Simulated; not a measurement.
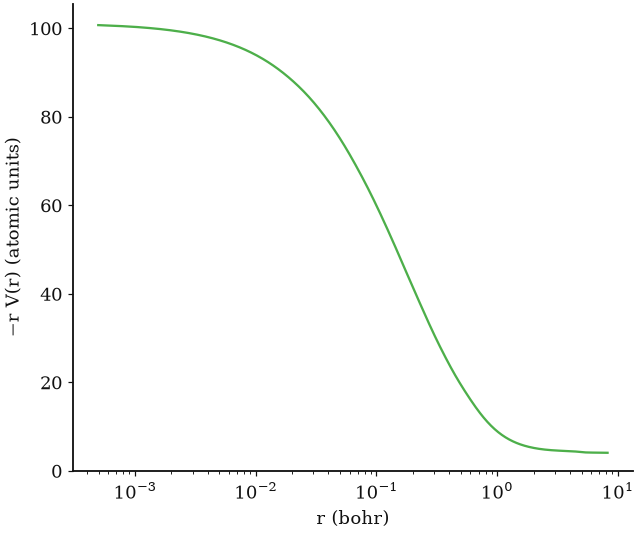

Md⁴⁺ (Z = 101, 97 electrons) in the configuration [Xe] 4f14 5d10 5f11 6s2 6p5 6d1 (high spin). Theory: scalar-relativistic Kohn-Sham, XLYP, spin-polarised, spherical densities, point nucleus (computed with the in-house radial solver).

The plot shows the screened charge −r V(r) of the Kohn-Sham potential of spin up.

Question: Describe it and give its main numbers.

Answer: Close to the nucleus it reaches 101, near the nuclear charge 101. It falls through 52.5, midway between the nuclear and the ionic charge, at r = 0.13 bohr, and stands at 4.07 at the end of the plot (r = 8.2 bohr); the net charge is +4. The exact potential would level off one unit above the net charge.

Run time: the run behind this took 0.44 s (wall time) on one thread of AMD EPYC 7R43. The host was shared with other jobs.
